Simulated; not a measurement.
# C₆H₅ClF₃FeOP (FeCpCl(CO)(PF3)) (triplet): what the fields show

| atom | x (Å) | y (Å) | z (Å) |
| --- | --- | --- | --- |
| Fe | 0.2266 | 0.5058 | -0.4522 |
| C | -0.4054 | -0.7923 | 1.2875 |
| C | -0.9605 | 0.5078 | 1.3485 |
| C | 0.1344 | 1.4528 | 1.4694 |
| C | 1.3431 | 0.7202 | 1.4629 |
| C | 1.0171 | -0.6545 | 1.2694 |
| H | -0.9613 | -1.7270 | 1.1962 |
| H | -2.0213 | 0.7606 | 1.3688 |
| H | 0.0297 | 2.5322 | 1.5846 |
| H | 2.3500 | 1.1380 | 1.4664 |
| H | 1.7346 | -1.4665 | 1.1438 |
| Cl | 1.9934 | 0.2274 | -1.8255 |
| C | -0.6078 | 1.7256 | -1.4134 |
| O | -1.1442 | 2.5395 | -2.0280 |
| P | -0.5571 | -1.3496 | -1.7117 |
| F | 0.3583 | -2.6226 | -1.4197 |
| F | -0.5618 | -1.4248 | -3.3004 |
| F | -1.9678 | -2.0726 | -1.4466 |

Geometry: r2SCAN-D4/def2-SVP; ⟨S²⟩ = 2.08, above the pure value of 2.00.

Computed with an electronic-structure code, UKS PBE0-D4/def2-SVP.

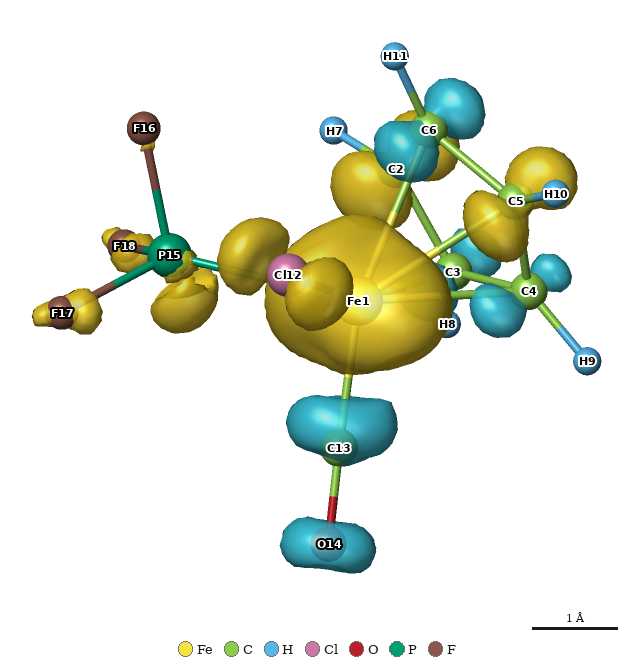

Figure 1. Isosurfaces of the spin density (α minus β) at +0.03 (yellow) and −0.03 e/Å³ (cyan), seen across its widest extent.

Q: Describe the spin distribution.

A: The unpaired spin (2 electrons) lies mostly on Fe1 (about 1.9), Cl12 (about 0.1) and C2 (about 0.1), in electrons by Hirshfeld's partition, with opposite, polarisation-induced spin on C13 and O14.

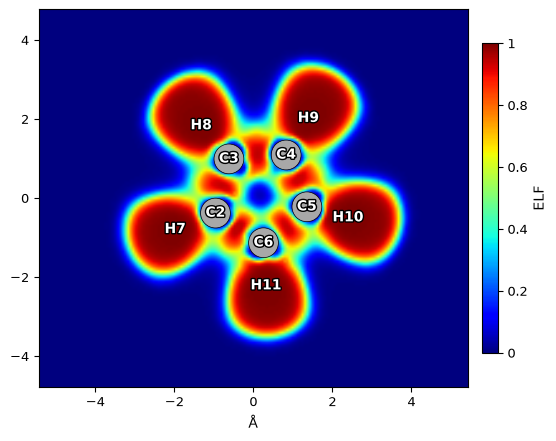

Figure 2. ELF on the plane of atoms C4, C3 and H8. Grey discs cover the atomic cores.

Q: What do the fields say about this system?

A: The section cuts through C and H sites.
C–C (1.41 Å): the ELF peaks at about 0.95 between the atoms, as expected for a covalent bond.
C–H (1.09 Å): the ELF climbs to about 1 towards the hydrogen, as it does in any bond to H (an ordinary covalent bond to hydrogen).

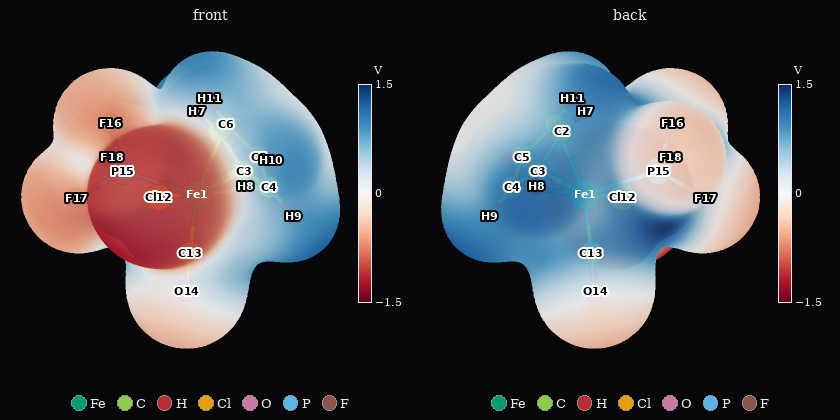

Figure 3. The electrostatic potential painted on the density surface at 0.001 e/bohr³, seen from the front and from behind; the colour scale runs from red (negative) to blue (positive).

Q: Where is the surface potential most negative and most positive?

A: The most negative region (about −1.2 V) lies over Cl12, the most positive (about +1.3 V) over P15.

The PBE0-D4/def2-SVP single point behind this (18 atoms in its input) took 55 s of wall time on 6 threads of AMD EPYC. The command was `dft run in.yaml --threads 6 --pin off --events-out ev --progress --plain --max-ram 7833MiB`. The host was shared, and the program was a development build.
